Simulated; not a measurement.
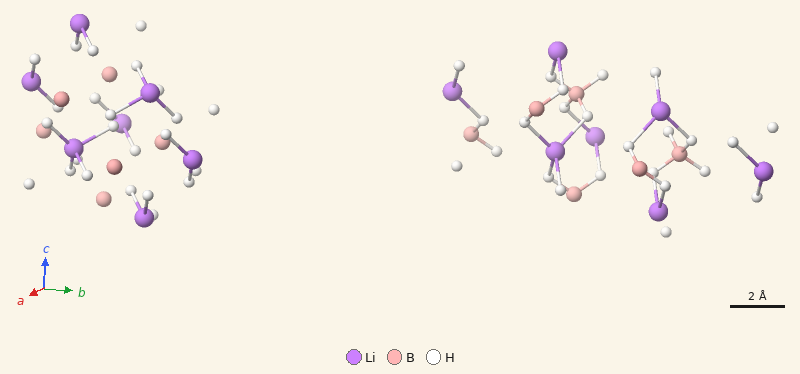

Two geometries of solid LiBH4 (built on the GdTaO4 type) (coarse preliminary run), drawn at one scale. One is the start of a relaxation, the other its converged end. Style: ball-and-stick. Shown: the atoms within 4.2 Å of the atom that moves most (axes of the cell of the calculation), slightly off an axis.

The calculation used DFT PBE, scalar-relativistic, plane waves, PAW. Set-up: plane-wave cutoff 420 eV; k-point mesh 4 × 4 × 4; occupations gaussian; smearing width 0.1 eV; no spin polarisation; cell and atoms relaxed; force threshold 0.04 eV/Å; at most 70 steps.

Which one is relaxed?

The right one is the relaxed one. Case: GdTaO4 type (P2/c, No. 13). The energy falls by 1239 meV per atom in 23 accepted moves (26 points after the start). The largest force component goes from 2.2 to 0.01 eV/Å. The pressure goes from −15.94 to 0.06 GPa. The SCF was repeated 3 times at an unchanged geometry on a basis and grid sized afresh for the cell, which shifted the energy by 16.6 meV per atom at most. The largest moves relative to the cell, 0.94 Å, are those of H atoms. By element the largest moves are H 0.94 Å, Li 0.49 Å, B 0.13 Å. Cell: a 4.518 → 3.753 Å (−16.9 %), b 4.813 → 8.445 Å (+75.5 %), c 4.682 → 3.791 Å (−19.0 %), β 96.7° → 90.0°. Volume +18.8 %. Among the contacts that change: B–H 2.216 → 1.225 Å, B–H 1.777 → 1.225 Å, H–Li 1.690 → 1.867 Å, H–Li 1.766 → 1.867 Å. New bonds form, among them: B–H (1.78 → 1.22 Å), B–H (2.22 → 1.23 Å). Among the angles between lasting bonds that change: H–Li–H 105.4° → 132.0°, H–Li–H 114.1° → 98.8°, H–Li–H 91.8° → 100.2°. The space group stays P2/c (No. 13). Cost: 100 s on 1 thread of Arm Neoverse V2, on a shared host, peak memory 0.38 GiB.
